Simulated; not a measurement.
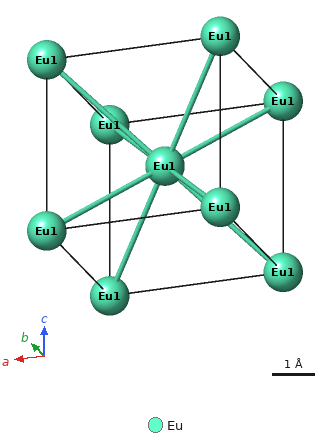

**Figure 1.** The input geometry of run A (ball-and-stick view of the cell 2 times as large as that of the calculation, set on its symmetry axes, seen at an oblique angle; atoms are numbered from 1 in the order of the input). Near neighbours in the crystal (not all of them lie inside the picture): Eu has 8 Eu at 3.86 Å.

**What a change does: single-point calculation on Eu**

System: Eu (1 atom in the cell).
Method of run A: DFT r2SCAN, scalar-relativistic, plane waves, PAW, spin-polarised.

Text and figures count atoms from 1; the logs count them from 0 in places.

### Input file, run A
```yaml
crystal:
  lattice:
    - [-2.228656325, 2.228656325, 2.228656325]
    - [2.228656325, -2.228656325, 2.228656325]
    - [2.228656325, 2.228656325, -2.228656325]
  atoms:
    - { symbol: Eu, position: [0.0, 0.0, 0.0], spin: 8.0 }
basis:
  ecutwfc: 600
  ecutrho_ratio: 5
kpoints:
  mp_grid: { grid: [14, 14, 14] }
hamiltonian:
  xc: r2scan
scf:
  occupations: { method: gaussian, width: 0.05 }
output:
  forces: true
  stress: true
  eigenvalues: true
  populations: true
magnetization:
  spin_polarized: true
```

Hardware: 2 threads of an Arm (aarch64) CPU, shared host.

### Output, shortened to warnings, some set-up lines, iterations and results (run A)
```
Warning: where an SCF of this run starts from atoms to list the orders of its open shells, Eu (site 0, from 0) starts with 6.32 μB on its 4f shell and 0.68 μB on its 5d shell, in the place of the 8.00 μB that the deck gives it: its open shells can hold no more by Hund's first rule. To start from spheres of the given moment, type scf.initial_density.shell_occupations: []
Basis set: ecut = 600 eV, 1481 PW (Γ), exchange–correlation on 144×144×144 points (64 copies of the dense FFT grid, shifted against one another)
Symmetry: 48 space group operations
k-points: 104 of 2744
Initial density: superposition of atomic densities (chi_scale 0.1, normalization cell)
[...]
SCF iter   1: F=—  HF=-8779.070473 eV  |F-HF|=—  |Δ(HF+E_count)|=         —  Δρ=5.28e-2 (↑5.28e-2 ↓2.09e-2)  dr2=4.26e-1  dr2_τ=2.25e-3  dr2_m=5.29e-1  M=7.286 μB ∫|m|=7.286 …
SCF iter   2: F=—  HF=-8779.383806 eV  |F-HF|=—  |Δ(HF+E_count)|=   3.13e-1  Δρ=9.82e-3 (↑9.82e-3 ↓9.49e-3)  dr2=1.23e-1  dr2_τ=8.90e-3  dr2_m=2.85e-3  M=7.412 μB ∫|m|=7.412 …
SCF iter   3: F=—  HF=-8779.637680 eV  |F-HF|=—  |Δ(HF+E_count)|=   2.54e-1  Δρ=7.54e-3 (↑7.54e-3 ↓6.67e-3)  dr2=7.07e-2  dr2_τ=1.04e-3  dr2_m=1.11e-3  M=7.564 μB ∫|m|=7.564 …
SCF iter   4: F=—  HF=-8779.969684 eV  |F-HF|=—  |Δ(HF+E_count)|=   3.32e-1  Δρ=6.33e-3 (↑6.33e-3 ↓3.05e-3)  dr2=3.83e-2  dr2_τ=2.53e-4  dr2_m=1.58e-3  M=7.810 μB ∫|m|=7.810 …
SCF iter   5: F=—  HF=-8780.109204 eV  |F-HF|=—  |Δ(HF+E_count)|=   1.40e-1  Δρ=5.71e-3 (↑5.71e-3 ↓2.45e-3)  dr2=3.42e-2  dr2_τ=1.27e-4  dr2_m=1.94e-3  M=7.954 μB ∫|m|=7.954 …
[... 8 lines ...]
SCF iter  14: F=—  HF=-8780.171046 eV  |F-HF|=—  |Δ(HF+E_count)|=   2.88e-6  Δρ=4.16e-5 (↑4.16e-5 ↓1.29e-5)  dr2=6.01e-7  dr2_τ=3.47e-9  dr2_m=1.44e-7  M=7.779 μB ∫|m|=7.779 …
SCF iter  15: F=—  HF=-8780.171046 eV  |F-HF|=—  |Δ(HF+E_count)|=   3.72e-7  Δρ=4.73e-6 (↑4.73e-6 ↓3.75e-6)  dr2=1.40e-8  dr2_τ=3.30e-10  dr2_m=9.96e-10  M=7.779 μB …
SCF iter  16: F=—  HF=-8780.171047 eV  |F-HF|=—  |Δ(HF+E_count)|=   2.68e-7  Δρ=2.38e-6 (↑2.38e-6 ↓2.01e-6)  dr2=2.40e-9  dr2_τ=1.11e-10  dr2_m=1.59e-10  M=7.779 μB …
SCF iter  17: F=-8780.171047 eV  HF=-8780.171047 eV  |F-HF|=4.63e-8  |Δ(HF+E_count)|=   9.31e-8  Δρ=1.30e-5 (↑1.30e-5 ↓9.15e-7)  dr2=6.28e-8  dr2_τ=3.21e-11  dr2_m=1.66e-8  …
SCF 1 converged in 17 iterations: F = -8780.171047 eV  dr2 = 6.28e-8
the search or the solves at the SCF's close seem to have found levels that the self-consistency loop had missed (the run counts 1). By its estimate they hold under 1e-12 electrons; where the run keeps them, the occupations were computed again with them
this state was not tested for a lower state beside it, because the mixer in use, unlike msr1, does not test its closes by its own steps (another_mixer; see scf.mixing.algorithm and scf.lower_state_search)
SCF converged after 17 iterations
Magnetization: 7.7791 μB (12.3895 up, 4.6105 down)
Absolute magnetization: 7.7791 μB (∫|ρ↑−ρ↓|, with the PAW one-centre terms)
Spin contamination: 0.0078 ħ² per cell (⟨S²⟩ above its minimum at these occupations)
Per-site moments (μB) at R_I (Å): [(7.275011372166784, 1.5923102198477666)]
Free energy (F): -8780.171047 eV
Harris-Foulkes:  -8780.171047 eV  (|F-HF|=4.63e-8)
Internal energy: -8780.169011 eV  (E = F + TS)
E sigma→0 (E₀):  -8780.170029 eV
Entropy (-TS):   -0.002035 eV (-2.035 meV/atom)
Fermi energy:    8.629645 eV
--- Per-component energies (eV) ---
  E_band       = -62.098001
  E_kinetic    = 348.920232
  E_local      = -2202.530622  (includes V_loc(G=0)·N_el)
  E_nonlocal   = 475.556523
  E_hartree    = 874.544018
  E_xc         = -169.049376
  E_vxc        = -223.055504  (∫ρ·V_xc dr)
  E_paw        = -6409.034936  (= ΣΔE_a)
  E_vpaw       = -223.290055  (= ΣTr[D̂ρ^β])
  E_aug_tail   = 0.000000  (compensation charges beyond the density's cutoff)
  E_vtau       = 13.198802  (kinetic-family band-sum trace: ∫τ·v_τ [+ j·A + Jᵃ·Aᵃ] dr)
  E_ewald      = -1698.855594
  E_core_change = 0.280744  (= ΣΔE_core)
  E_smearing   = -0.002035  (= −TS)
  E_closure    = 0.000000  (closes the sum)
  Σ components = -8780.171047   (vs F -8780.171047, Δ=0.00e0)
--- Forces (eV/Å), atoms counted from 1 ---
  atom   1  Eu     0.00000000    -0.00000000     0.00000000
  max |Σ_I F_I| component: 1.64e-32 eV/Å
--- Stress (GPa, compression-positive) ---
       -0.027554      -0.000000       0.000000
       -0.000000      -0.027554      -0.000000
        0.000000       0.000000      -0.027554
  P = ⅓ Tr σ = -0.0276 GPa (-0.276 kbar)
--- Löwdin populations: 1 site ---
  site symbol       q [e]    m [muB]
     0     Eu     16.9468     7.7421
  spilling = 0.003127 (of n_electrons = 17.000000)
```

The input of run B differs as follows (lines with − go, lines with + come):
```diff
-    - [-2.228656325, 2.228656325, 2.228656325]
-    - [2.228656325, -2.228656325, 2.228656325]
-    - [2.228656325, 2.228656325, -2.228656325]
+    - [-2.2009171648, 2.2009171648, 2.2009171648]
+    - [2.2009171648, -2.2009171648, 2.2009171648]
+    - [2.2009171648, 2.2009171648, -2.2009171648]
```

Predict how the results change.

With the same functional and potentials, run B lies 2.7 meV per atom higher. The pressure goes from −0.03 to 0.56 GPa. The volume per atom goes from 44.28 to 42.65 Å³. The cell is scaled evenly with the atoms at fixed fractional positions, so −ΔP/Δ ln V estimates the bulk modulus midway between the two volumes: about 16 GPa. The SCF takes 18 iterations against 17. The plane waves at Γ go from 1481 to 1433.

### Output, shortened to warnings, some set-up lines, iterations and results (run B)
```
Warning: where an SCF of this run starts from atoms to list the orders of its open shells, Eu (site 0, from 0) starts with 6.32 μB on its 4f shell and 0.68 μB on its 5d shell, in the place of the 8.00 μB that the deck gives it: its open shells can hold no more by Hund's first rule. To start from spheres of the given moment, type scf.initial_density.shell_occupations: []
Basis set: ecut = 600 eV, 1433 PW (Γ), exchange–correlation on 144×144×144 points (64 copies of the dense FFT grid, shifted against one another)
Symmetry: 48 space group operations
k-points: 104 of 2744
Initial density: superposition of atomic densities (chi_scale 0.1, normalization cell)
[...]
SCF iter   1: F=—  HF=-8779.112442 eV  |F-HF|=—  |Δ(HF+E_count)|=         —  Δρ=5.21e-2 (↑5.21e-2 ↓2.14e-2)  dr2=3.84e-1  dr2_τ=2.29e-3  dr2_m=5.06e-1  M=7.273 μB ∫|m|=7.273 …
SCF iter   2: F=—  HF=-8779.422969 eV  |F-HF|=—  |Δ(HF+E_count)|=   3.11e-1  Δρ=9.58e-3 (↑9.58e-3 ↓9.12e-3)  dr2=1.11e-1  dr2_τ=8.26e-3  dr2_m=2.61e-3  M=7.386 μB ∫|m|=7.386 …
SCF iter   3: F=—  HF=-8779.657584 eV  |F-HF|=—  |Δ(HF+E_count)|=   2.35e-1  Δρ=7.44e-3 (↑7.44e-3 ↓6.48e-3)  dr2=6.49e-2  dr2_τ=9.87e-4  dr2_m=1.09e-3  M=7.531 μB ∫|m|=7.531 …
SCF iter   4: F=—  HF=-8779.973746 eV  |F-HF|=—  |Δ(HF+E_count)|=   3.16e-1  Δρ=6.46e-3 (↑6.46e-3 ↓3.06e-3)  dr2=3.78e-2  dr2_τ=2.25e-4  dr2_m=1.56e-3  M=7.786 μB ∫|m|=7.786 …
SCF iter   5: F=—  HF=-8780.112281 eV  |F-HF|=—  |Δ(HF+E_count)|=   1.39e-1  Δρ=5.63e-3 (↑5.63e-3 ↓2.50e-3)  dr2=3.30e-2  dr2_τ=1.24e-4  dr2_m=1.67e-3  M=7.944 μB ∫|m|=7.944 …
[... 9 lines ...]
SCF iter  15: F=—  HF=-8780.168394 eV  |F-HF|=—  |Δ(HF+E_count)|=   1.07e-6  Δρ=9.12e-6 (↑9.12e-6 ↓7.47e-6)  dr2=4.17e-8  dr2_τ=1.29e-9  dr2_m=3.42e-9  M=7.786 μB ∫|m|=7.786 …
SCF iter  16: F=—  HF=-8780.168394 eV  |F-HF|=—  |Δ(HF+E_count)|=   1.01e-7  Δρ=1.01e-5 (↑1.01e-5 ↓2.43e-6)  dr2=3.84e-8  dr2_τ=1.19e-10  dr2_m=9.59e-9  M=7.786 μB ∫|m|=7.786 …
SCF iter  17: F=—  HF=-8780.168394 eV  |F-HF|=—  |Δ(HF+E_count)|=   1.86e-7  Δρ=1.55e-6 (↑1.55e-6 ↓1.11e-6)  dr2=8.31e-10  dr2_τ=3.96e-11  dr2_m=5.72e-11  M=7.786 μB …
SCF iter  18: F=-8780.168394 eV  HF=-8780.168394 eV  |F-HF|=3.21e-8  |Δ(HF+E_count)|=   3.04e-8  Δρ=1.04e-5 (↑1.04e-5 ↓7.69e-7)  dr2=4.00e-8  dr2_τ=2.90e-11  dr2_m=1.01e-8  …
SCF 1 converged in 18 iterations: F = -8780.168394 eV  dr2 = 4.00e-8
this state was not tested for a lower state beside it, because the mixer in use, unlike msr1, does not test its closes by its own steps (another_mixer; see scf.mixing.algorithm and scf.lower_state_search)
SCF converged after 18 iterations
Magnetization: 7.7858 μB (12.3929 up, 4.6071 down)
Absolute magnetization: 7.7858 μB (∫|ρ↑−ρ↓|, with the PAW one-centre terms)
Spin contamination: 0.0078 ħ² per cell (⟨S²⟩ above its minimum at these occupations)
Per-site moments (μB) at R_I (Å): [(7.271399150334737, 1.5724913954821682)]
Free energy (F): -8780.168394 eV
Harris-Foulkes:  -8780.168394 eV  (|F-HF|=3.21e-8)
Internal energy: -8780.166009 eV  (E = F + TS)
E sigma→0 (E₀):  -8780.167202 eV
Entropy (-TS):   -0.002385 eV (-2.385 meV/atom)
Fermi energy:    9.040528 eV
--- Per-component energies (eV) ---
  E_band       = -55.118832
  E_kinetic    = 349.692966
  E_local      = -2166.603982  (includes V_loc(G=0)·N_el)
  E_nonlocal   = 474.668301
  E_hartree    = 860.061066
  E_xc         = -169.431395
  E_vxc        = -223.607049  (∫ρ·V_xc dr)
  E_paw        = -6408.566664  (= ΣΔE_a)
  E_vpaw       = -222.626442  (= ΣTr[D̂ρ^β])
  E_aug_tail   = 0.000000  (compensation charges beyond the density's cutoff)
  E_vtau       = 13.223633  (kinetic-family band-sum trace: ∫τ·v_τ [+ j·A + Jᵃ·Aᵃ] dr)
  E_ewald      = -1720.267044
  E_core_change = 0.280744  (= ΣΔE_core)
  E_smearing   = -0.002385  (= −TS)
  E_closure    = -0.000000  (closes the sum)
  Σ components = -8780.168394   (vs F -8780.168394, Δ=0.00e0)
--- Forces (eV/Å), atoms counted from 1 ---
  atom   1  Eu    -0.00000000    -0.00000000    -0.00000000
  max |Σ_I F_I| component: 4.42e-32 eV/Å
--- Stress (GPa, compression-positive) ---
        0.559743       0.000000      -0.000000
        0.000000       0.559743       0.000000
        0.000000      -0.000000       0.559743
  P = ⅓ Tr σ = 0.5597 GPa (5.597 kbar)
--- Löwdin populations: 1 site ---
  site symbol       q [e]    m [muB]
     0     Eu     16.9525     7.7527
  spilling = 0.002794 (of n_electrons = 17.000000)
```

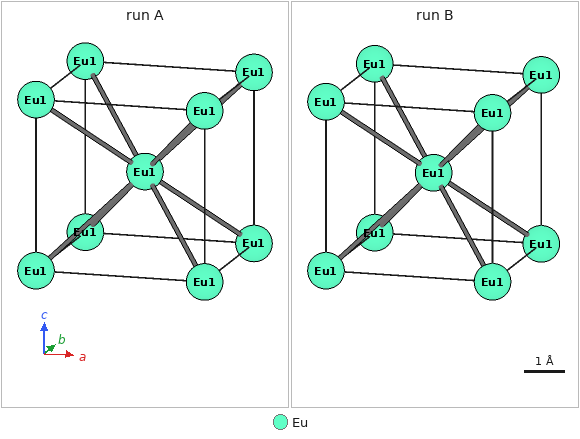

**Figure 2.** The two input geometries at one scale (ball-and-stick view of the cell 2 times as large as that of the calculation, set on its symmetry axes, seen at an oblique angle). The atoms keep their places relative to the cell (all moves are under 0.005 Å). Cell: a = b = c 4.457 → 4.402 Å (−1.2 %). Volume −3.7 %. Among the contacts that change: Eu1–Eu1 3.860 → 3.812 Å.

### The two runs side by side

| quantity | run A | run B |
| --- | --- | --- |
| outcome | converged | converged |
| free energy per atom (eV) | −8780.1710 | −8780.1684 |
| energy per atom, smearing taken to zero (eV) | −8780.1700 | −8780.1672 |
| gap on the mesh (eV) | 0.00 | 0.00 |
| net moment of the cell (μB) | 7.78 | 7.79 |
| absolute moment of the cell (μB) | 7.78 | 7.79 |
| pressure (GPa) | −0.03 | 0.56 |
| volume per atom (Å³) | 44.28 | 42.65 |
| largest force (eV/Å) | 0.000 | 0.000 |
| SCF iterations | 17 | 18 |
| irreducible k-points | 104 | 104 |
| plane waves at Γ | 1481 | 1433 |
| wall time (shared host) | 32 s | 29 s |

For both runs: Warnings: the state was not tested for a lower one.
